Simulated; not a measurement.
## Electronic structure of CH6ClNSi···HCl in real space

```xyz
12

Si   -0.0518   -0.3494   -1.4754
Cl    1.7221   -1.8974    1.7157
H    -0.8978   -1.5326   -1.2230
H     1.2014   -0.6460   -2.1972
Cl   -1.1601    0.9475   -2.6298
H     1.1720   -0.9631    0.9409
N     0.3771    0.3244    0.0577
C    -0.6661    0.7149    1.0052
H     1.1278    1.0034    0.0246
H    -1.4185   -0.0747    1.0547
H    -1.1649    1.6463    0.7224
H    -0.2408    0.8267    2.0043
```

The product side of a reaction path; geometry: PBE0-D4/def2-TZVP.

Method: RKS PBE0-D4/def2-TZVPP.

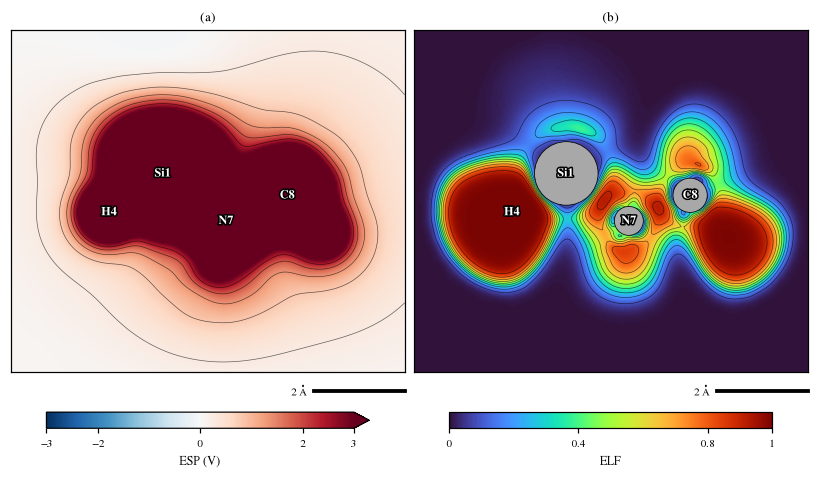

Figure 1. (a) molecular electrostatic potential; (b) ELF on the plane of atoms H4, Si1 and N7. Grey discs cover the atomic cores in the ELF map.

> Interpret the plot.

- The section cuts through Si, H, N and C sites.
- C–N (1.46 Å): the ELF peaks at about 0.90 between the atoms, as expected for a shared electron pair.
- Si–N (1.73 Å): the ELF peaks at about 0.90 between the atoms (a shared but strongly polarised pair).
- The potential has no marked negative region in this plane.

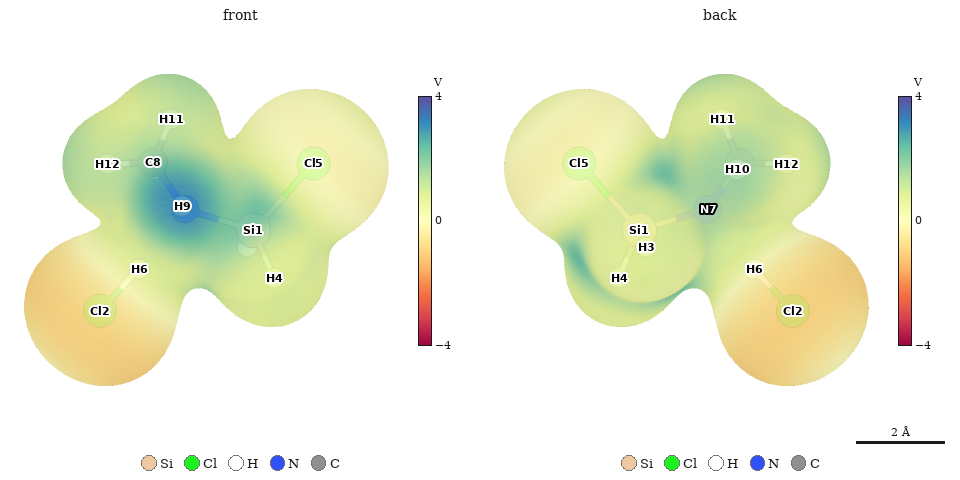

Figure 2. The electrostatic potential painted on the density surface at 0.004 e/bohr³, seen from the front and from behind; red is negative and blue positive.

> Which sites attract a positive test charge, and which a negative one?

A positive charge is drawn to the negative regions and a negative charge to the positive ones. The most negative region (about −1.0 V) lies over Cl2, the most positive (about +3.1 V) over H9. Cl5 shows a σ-hole: about +0.5 V at the tip opposite its bond, against about −0.1 V on its flanks.

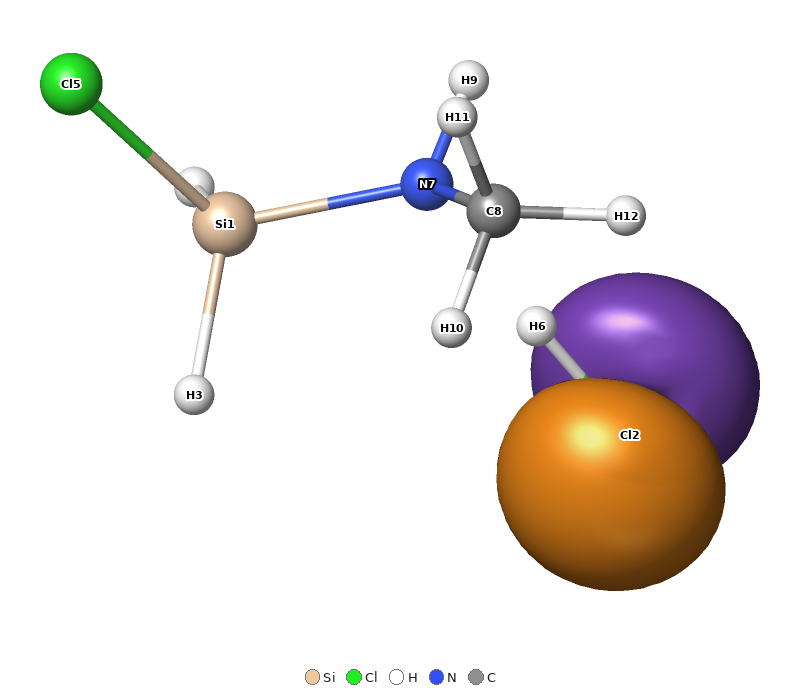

Figure 3. The HOMO−1 at ±0.2 Å⁻³ᐟ² (orange and purple are the two phases), seen at an oblique angle.

> What is the character of this orbital?

By Hirshfeld shares it lies mainly on Cl2 (about 95 %); largely a lone pair of Cl2. Its energy is −8.57 eV.

Time and hardware: the PBE0-D4/def2-TZVPP run behind this (12 atoms in its input) took 2.7 s (wall time) on 8 threads of Arm Neoverse V2. Launch command: `dft run in.yaml --threads 8 --pin off --events-out ev --progress --plain --max-ram 19148MiB`. The host was shared with other jobs. The program was a development build.
